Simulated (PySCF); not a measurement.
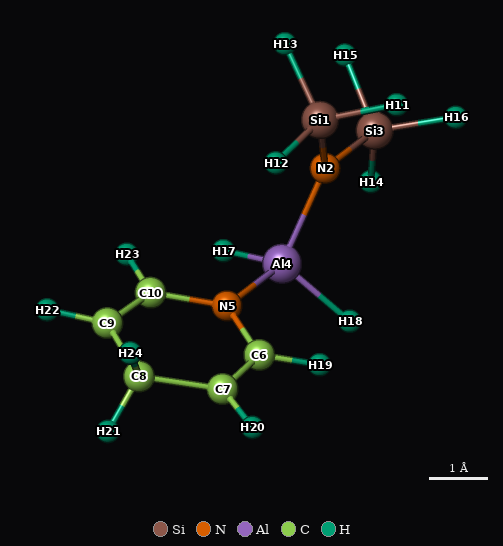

Figure 1. The starting structure (ball-and-stick view, seen at a tilt; atoms are numbered from 1 in the order of the input). Sticks mark near contacts.

C5H14AlN2Si2 (charge −1): geometry relaxation

System: C5H14AlN2Si2, charge −1, SMILES [SiH3][N]([SiH3])[AlH2-][N]1C=CCC=C1.
Method: PBE0-D3(BJ)/ma-def2-SVP geometry optimisation, gas phase (PySCF 2.14.0).

Input
```
{"job": {"xc": "PBE0", "basis": "ma-def2-SVP", "d3": "d3bj", "grid": 1, "kind": "geom"}, "charge": -1, "multiplicity": 1}
Si    -2.067498     1.569767     0.332157
N     -2.036867    -0.136141     0.478044
Si    -3.463171    -0.992029     0.889408
Al    -0.584219    -1.331523     0.240856
N      0.991359    -0.411947    -0.201490
C      1.371023    -0.186523    -1.499151
C      2.501473     0.412566    -1.877732
C      3.512366     0.931300    -0.889786
C      3.037258     0.629494     0.506602
C      1.876287     0.019574     0.752203
H     -3.053347     2.017447    -0.679063
H     -0.748690     2.088129    -0.039412
H     -2.491587     2.223847     1.591902
H     -3.192547    -2.427900     0.959285
H     -4.015791    -0.554465     2.189243
H     -4.548118    -0.761549    -0.088574
H     -0.321822    -2.083273     1.620443
H     -0.923722    -2.295320    -0.979798
H      0.652996    -0.556835    -2.224710
H      2.728738     0.547638    -2.927863
H      4.502395     0.469649    -1.069465
H      3.682436     0.934194     1.321294
H      1.549128    -0.192245     1.765750
H      3.663234     2.020459    -1.023542
```

The first line tells a small driver script what to run in PySCF; the rest is the geometry in Å.

Run on 1 CPU thread, shared host.

Launch command:
```bash
OMP_NUM_THREADS=1 python <driver script> task.json out
```

The program's output
```
step   0  E = -1128.82307100  max force = 0.016596
step   1  E = -1128.82880424  max force = 0.003568
step   2  E = -1128.82921416  max force = 0.001384
step   3  E = -1128.82943035  max force = 0.001028
step   4  E = -1128.82953175  max force = 0.000729
step   5  E = -1128.82955419  max force = 0.000185
step   6  E = -1128.82956091  max force = 0.000255
optimisation converged
```

Trajectory as extended XYZ (Å, eV, eV/Å), 7 frames, from step=0 to step=6
```
24
Properties=species:S:1:pos:R:3:forces:R:3 step=0 energy=-30716.84033
Si   -2.0675    1.5698    0.3322    0.0611  -0.6148   0.0440
N    -2.0369   -0.1361    0.4780    0.1047  -0.0775  -0.0041
Si   -3.4632   -0.9920    0.8894    0.2183   0.5584  -0.0983
Al   -0.5842   -1.3315    0.2409   -0.1020   0.0446   0.0171
N     0.9914   -0.4119   -0.2015   -0.0670   0.0305   0.0221
C     1.3710   -0.1865   -1.4991   -0.5998  -0.2912   0.0825
C     2.5015    0.4126   -1.8777    0.8534   0.4704   0.0296
C     3.5124    0.9313   -0.8898   -0.2848  -0.1469   0.0762
C     3.0373    0.6295    0.5066    0.7230   0.4330  -0.4636
C     1.8763    0.0196    0.7522   -0.5529  -0.2865   0.2271
H    -3.0534    2.0175   -0.6791   -0.3099   0.2430  -0.3558
H    -0.7487    2.0881   -0.0394    0.5023   0.2870  -0.1536
H    -2.4916    2.2239    1.5919   -0.1217   0.3126   0.4136
H    -3.1926   -2.4279    0.9593    0.0520  -0.6689   0.0429
H    -4.0158   -0.5545    2.1892   -0.2700   0.0602   0.5027
H    -4.5481   -0.7615   -0.0886   -0.4632  -0.0204  -0.3334
H    -0.3218   -2.0833    1.6204    0.0797  -0.1774   0.3882
H    -0.9237   -2.2953   -0.9798   -0.0933  -0.2535  -0.3617
H     0.6530   -0.5568   -2.2247   -0.1246  -0.0726  -0.3768
H     2.7287    0.5476   -2.9279   -0.0892  -0.0414  -0.4559
H     4.5024    0.4697   -1.0695    0.1863   0.0349  -0.0488
H     3.6824    0.9342    1.3213    0.1143   0.0412   0.4450
H     1.5491   -0.1923    1.7657    0.0491  -0.0001   0.4001
H     3.6632    2.0205   -1.0235    0.1341   0.1355  -0.0391
24
Properties=species:S:1:pos:R:3:forces:R:3 step=1 energy=-30716.99634
Si   -1.9484    1.4838    0.3156   -0.0957   0.1835   0.0032
N    -2.0547   -0.2229    0.4930    0.0886  -0.0044  -0.0193
Si   -3.5468   -0.9734    0.9107    0.0197  -0.0882   0.0026
Al   -0.5789   -1.4217    0.2459   -0.0188  -0.1320   0.0129
N     0.9893   -0.4273   -0.2000   -0.0787  -0.0408   0.0201
C     1.3631   -0.1741   -1.5041   -0.0121  -0.0253   0.0157
C     2.4885    0.4712   -1.8816   -0.0237   0.0310  -0.0528
C     3.4860    1.0130   -0.8935    0.0456   0.0115  -0.0097
C     3.0246    0.6895    0.5020   -0.0035   0.0404   0.0507
C     1.8717    0.0328    0.7560   -0.0137  -0.0306  -0.0047
H    -2.9099    2.0153   -0.7248    0.0227  -0.0113   0.0155
H    -0.5883    1.9715   -0.0667    0.0078  -0.0876   0.0050
H    -2.3368    2.2218    1.5778    0.0165  -0.0157  -0.0198
H    -3.3529   -2.4586    0.9991   -0.0346   0.0111   0.0072
H    -4.1198   -0.5283    2.2351    0.0423   0.0208  -0.0248
H    -4.6625   -0.7373   -0.0793    0.0478   0.0240   0.0015
H    -0.2885   -2.1848    1.6586   -0.0007   0.0572  -0.0698
H    -0.9078   -2.4037   -1.0158    0.0269   0.0706   0.0569
H     0.6703   -0.5540   -2.2630    0.0038  -0.0011   0.0113
H     2.6779    0.6042   -2.9518   -0.0191  -0.0090   0.0153
H     4.4988    0.5894   -1.0823   -0.0173   0.0358  -0.0001
H     3.6452    0.9979    1.3497   -0.0223  -0.0105  -0.0044
H     1.5828   -0.1829    1.7905   -0.0022  -0.0031  -0.0105
H     3.6195    2.1112   -1.0242    0.0208  -0.0264  -0.0019
24
Properties=species:S:1:pos:R:3:forces:R:3 step=2 energy=-30717.00750
Si   -1.8835    1.4855    0.3030    0.0341   0.0258  -0.0098
N    -2.0101   -0.2220    0.4860   -0.0687  -0.0638   0.0208
Si   -3.5123   -0.9512    0.9062   -0.0303  -0.0116   0.0090
Al   -0.5799   -1.4729    0.2499    0.0211   0.0622  -0.0103
N     0.9798   -0.4752   -0.1963    0.0457  -0.0189  -0.0118
C     1.3395   -0.1978   -1.4990    0.0472  -0.0039  -0.0031
C     2.4441    0.4852   -1.8767   -0.0712  -0.0049  -0.0086
C     3.4344    1.0416   -0.8874    0.0336   0.0026  -0.0067
C     2.9815    0.7021    0.5086   -0.0579  -0.0034   0.0376
C     1.8490    0.0071    0.7602    0.0451  -0.0020  -0.0155
H    -2.8341    2.0307   -0.7400    0.0203  -0.0184   0.0212
H    -0.5061    1.9188   -0.0826   -0.0249  -0.0111   0.0058
H    -2.2540    2.2361    1.5631    0.0117  -0.0223  -0.0249
H    -3.3612   -2.4428    1.0044    0.0040   0.0486  -0.0050
H    -4.0694   -0.4846    2.2301    0.0105   0.0021  -0.0299
H    -4.6170   -0.6933   -0.0910    0.0213   0.0077   0.0232
H    -0.2938   -2.2253    1.6612   -0.0072   0.0022  -0.0114
H    -0.9173   -2.4423   -1.0098   -0.0035   0.0053   0.0129
H     0.6539   -0.5886   -2.2595    0.0040   0.0046   0.0228
H     2.6183    0.6334   -2.9477    0.0028   0.0034   0.0290
H     4.4555    0.6409   -1.0809   -0.0145   0.0068   0.0026
H     3.5888    1.0252    1.3606   -0.0097  -0.0023  -0.0276
H     1.5681   -0.2203    1.7948   -0.0054   0.0000  -0.0228
H     3.5505    2.1417   -1.0135   -0.0080  -0.0087   0.0023
24
Properties=species:S:1:pos:R:3:forces:R:3 step=3 energy=-30717.01338
Si   -1.8061    1.4621    0.2908    0.0020  -0.0427   0.0053
N    -1.9913   -0.2402    0.4879   -0.0227   0.0115   0.0024
Si   -3.5151   -0.9166    0.9130    0.0419  -0.0023  -0.0099
Al   -0.5794   -1.5089    0.2517   -0.0078   0.0528   0.0033
N     0.9882   -0.5285   -0.1958    0.0394  -0.0006  -0.0150
C     1.3291   -0.2258   -1.4971    0.0395   0.0016  -0.0110
C     2.4053    0.5005   -1.8746   -0.0305  -0.0017   0.0276
C     3.3862    1.0757   -0.8851   -0.0078  -0.0125   0.0033
C     2.9477    0.7148    0.5112   -0.0359  -0.0063  -0.0135
C     1.8427   -0.0230    0.7609    0.0350   0.0014  -0.0034
H    -2.7409    2.0239   -0.7546    0.0023   0.0098  -0.0018
H    -0.4166    1.8431   -0.0985   -0.0128   0.0170   0.0003
H    -2.1523    2.2279    1.5460    0.0049   0.0097  -0.0016
H    -3.4039   -2.4095    1.0200   -0.0187   0.0122   0.0035
H    -4.0542   -0.4210    2.2317   -0.0092   0.0015  -0.0013
H    -4.6075   -0.6285   -0.0864   -0.0103   0.0022   0.0081
H    -0.2981   -2.2579    1.6609    0.0005  -0.0317   0.0302
H    -0.9267   -2.4689   -1.0068   -0.0122  -0.0350  -0.0245
H     0.6491   -0.6294   -2.2552    0.0004   0.0022   0.0042
H     2.5656    0.6680   -2.9441    0.0085   0.0061   0.0033
H     4.4163    0.7046   -1.0859    0.0030  -0.0108   0.0002
H     3.5443    1.0555    1.3630    0.0065   0.0038  -0.0074
H     1.5698   -0.2652    1.7939   -0.0002   0.0006  -0.0047
H     3.4732    2.1784   -1.0039   -0.0158   0.0110   0.0025
24
Properties=species:S:1:pos:R:3:forces:R:3 step=4 energy=-30717.01614
Si   -1.7456    1.4625    0.2845    0.0012  -0.0375   0.0028
N    -1.9690   -0.2349    0.4896    0.0054   0.0074  -0.0038
Si   -3.5092   -0.8669    0.9212    0.0079   0.0143  -0.0033
Al   -0.5860   -1.5360    0.2540    0.0003   0.0035   0.0024
N     1.0016   -0.5896   -0.1986   -0.0053   0.0028  -0.0003
C     1.3266   -0.2675   -1.4990    0.0069   0.0053  -0.0031
C     2.3757    0.4966   -1.8753    0.0130   0.0017   0.0153
C     3.3429    1.0944   -0.8859   -0.0175  -0.0086   0.0045
C     2.9254    0.7058    0.5091    0.0070   0.0019  -0.0210
C     1.8467   -0.0688    0.7581    0.0024   0.0016   0.0012
H    -2.6688    2.0409   -0.7613   -0.0075   0.0077  -0.0064
H    -0.3509    1.8150   -0.1093    0.0077   0.0094  -0.0038
H    -2.0709    2.2420    1.5361   -0.0023   0.0079   0.0091
H    -3.4454   -2.3603    1.0383   -0.0056  -0.0116   0.0023
H    -4.0339   -0.3467    2.2358   -0.0032   0.0028   0.0111
H    -4.5963   -0.5523   -0.0755   -0.0103   0.0016  -0.0050
H    -0.3188   -2.2936    1.6650   -0.0059  -0.0075   0.0033
H    -0.9548   -2.4957   -1.0026   -0.0072  -0.0075  -0.0013
H     0.6532   -0.6842   -2.2555   -0.0014  -0.0014  -0.0079
H     2.5263    0.6792   -2.9434    0.0043   0.0014  -0.0086
H     4.3836    0.7602   -1.0965    0.0051  -0.0063  -0.0008
H     3.5171    1.0580    1.3592    0.0083   0.0006   0.0053
H     1.5848   -0.3273    1.7897    0.0037  -0.0008   0.0071
H     3.3903    2.2006   -0.9939   -0.0071   0.0112   0.0010
24
Properties=species:S:1:pos:R:3:forces:R:3 step=5 energy=-30717.01675
Si   -1.7253    1.4642    0.2844   -0.0042  -0.0013   0.0003
N    -1.9634   -0.2306    0.4923    0.0041   0.0029  -0.0024
Si   -3.5100   -0.8417    0.9316   -0.0004  -0.0008  -0.0002
Al   -0.5922   -1.5434    0.2525    0.0031   0.0000  -0.0039
N     1.0019   -0.6065   -0.2034   -0.0048   0.0013   0.0044
C     1.3266   -0.2817   -1.5036   -0.0095  -0.0019   0.0005
C     2.3709    0.4895   -1.8786    0.0081  -0.0009  -0.0013
C     3.3293    1.0985   -0.8883   -0.0024   0.0019   0.0001
C     2.9236    0.6926    0.5047    0.0075   0.0010  -0.0018
C     1.8495   -0.0887    0.7532   -0.0059   0.0003   0.0021
H    -2.6471    2.0501   -0.7594   -0.0016   0.0011  -0.0006
H    -0.3295    1.8084   -0.1137    0.0035   0.0004  -0.0015
H    -2.0417    2.2485    1.5361    0.0002   0.0003   0.0026
H    -3.4667   -2.3359    1.0529   -0.0020  -0.0048   0.0007
H    -4.0234   -0.3117    2.2473    0.0018   0.0027   0.0033
H    -4.5976   -0.5162   -0.0618   -0.0023   0.0030  -0.0004
H    -0.3313   -2.3068    1.6620    0.0006   0.0001   0.0002
H    -0.9737   -2.5018   -1.0020   -0.0004   0.0011  -0.0015
H     0.6573   -0.7031   -2.2616    0.0005  -0.0008  -0.0010
H     2.5228    0.6720   -2.9468    0.0008  -0.0018  -0.0016
H     4.3754    0.7852   -1.1042   -0.0013   0.0008   0.0001
H     3.5192    1.0398    1.3545    0.0024  -0.0032   0.0011
H     1.5947   -0.3562    1.7845    0.0020  -0.0021   0.0008
H     3.3545    2.2067   -0.9885    0.0000   0.0006   0.0001
24
Properties=species:S:1:pos:R:3:forces:R:3 step=6 energy=-30717.01693
Si   -1.7152    1.4727    0.2854   -0.0033   0.0131  -0.0013
N    -1.9625   -0.2205    0.4944    0.0009  -0.0026  -0.0006
Si   -3.5118   -0.8172    0.9445   -0.0041  -0.0045   0.0010
Al   -0.6015   -1.5426    0.2471    0.0007  -0.0063   0.0060
N     0.9994   -0.6162   -0.2069   -0.0048   0.0039  -0.0032
C     1.3256   -0.2932   -1.5074   -0.0035   0.0010  -0.0002
C     2.3709    0.4768   -1.8823    0.0011  -0.0029  -0.0078
C     3.3239    1.0929   -0.8914    0.0045   0.0053  -0.0018
C     2.9288    0.6724    0.5001    0.0002  -0.0030   0.0061
C     1.8536   -0.1073    0.7489   -0.0058   0.0003   0.0019
H    -2.6381    2.0642   -0.7549    0.0025  -0.0012   0.0028
H    -0.3191    1.8109   -0.1182   -0.0003  -0.0049   0.0001
H    -2.0229    2.2588    1.5386    0.0020  -0.0028  -0.0021
H    -3.4832   -2.3120    1.0672    0.0003   0.0024  -0.0009
H    -4.0115   -0.2802    2.2630    0.0041  -0.0004  -0.0017
H    -4.6029   -0.4819   -0.0424    0.0024   0.0014   0.0031
H    -0.3446   -2.3133    1.6538   -0.0003   0.0027  -0.0030
H    -0.9931   -2.4953   -1.0093    0.0043   0.0074   0.0008
H     0.6582   -0.7169   -2.2659    0.0006   0.0000   0.0020
H     2.5262    0.6551   -2.9508   -0.0014  -0.0021   0.0020
H     4.3733    0.7951   -1.1127   -0.0024   0.0026   0.0001
H     3.5320    1.0092    1.3488   -0.0006  -0.0032  -0.0011
H     1.6048   -0.3827    1.7796   -0.0007  -0.0028  -0.0017
H     3.3332    2.2022   -0.9846    0.0036  -0.0035  -0.0007
```

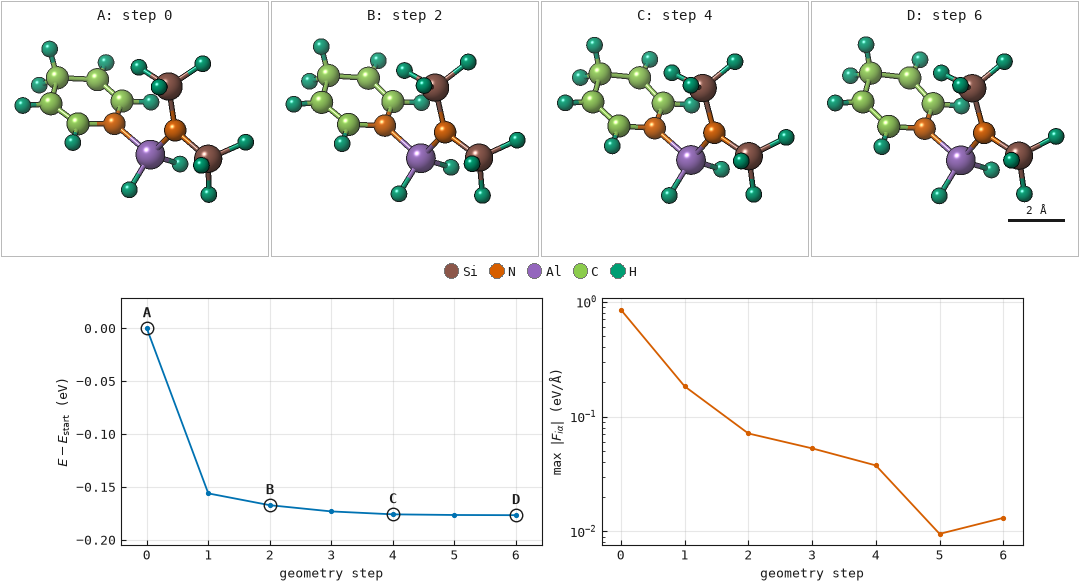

Figure 2. Frames of the relaxation (ball-and-stick view, seen at a tilt) above the curves, on which the letters mark them (steps are counted from 0).

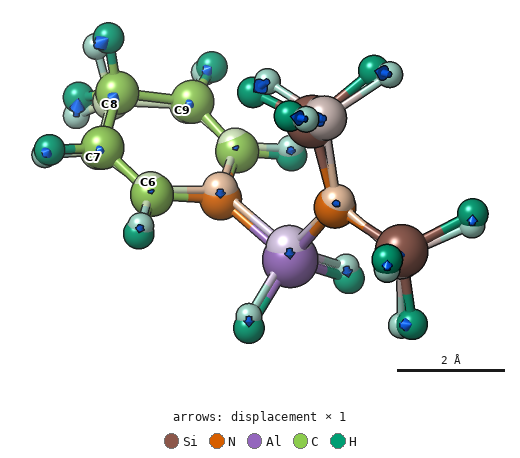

Figure 3. Start (faint) and end (solid) with the displacements as blue arrows, at true length (ball-and-stick view, seen at a tilt). The two geometries are laid on each other by the best rigid fit. Over 6 geometry steps the energy falls by 0.177 eV. The largest force component goes from 0.85 to 0.013 eV/Å. H12 moves most after the best rigid fit: 0.50 Å. Largest moves by element: H 0.50 Å, Si 0.36 Å, C 0.29 Å, Al 0.22 Å, N 0.19 Å. Distances before and after: Si3–H14 1.463 → 1.500 Å, Al4–H17 1.593 → 1.624 Å, Si1–H11 1.482 → 1.511 Å, Al4–N5 1.877 → 1.905 Å. Among the angles that change: Si3–N2–Al4 110.7° → 115.8°, Si1–N2–Al4 129.1° → 124.1°, N2–Al4–N5 111.3° → 107.0°. (Atoms are counted from 1 in the order of the input.)

Results in brief

- outcome: converged
- total energy: −1128.829561 hartree
- point group: C1
- wall time: 5.4 min
- peak memory: 1.5 GiB

Hardware: one thread of Arm Neoverse V2. The machine was shared with other jobs.
